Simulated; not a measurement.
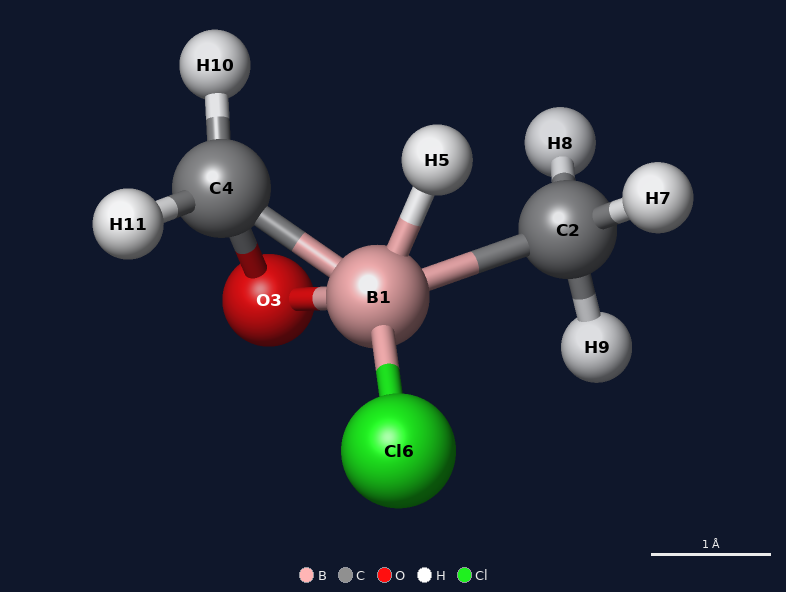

Figure made from data computed with an electronic-structure code.

Geometry: start.

> What is the dihedral angle Cl6–B1–C4–O3?

111° in size, that is anticlinal.

Cost: a run of the PBE0-D4/def2-SVP calculation behind this (11 atoms in its input) needed 62 s of wall time on 4 threads of Arm Neoverse V1. The host was shared with other jobs. The program was a development build.
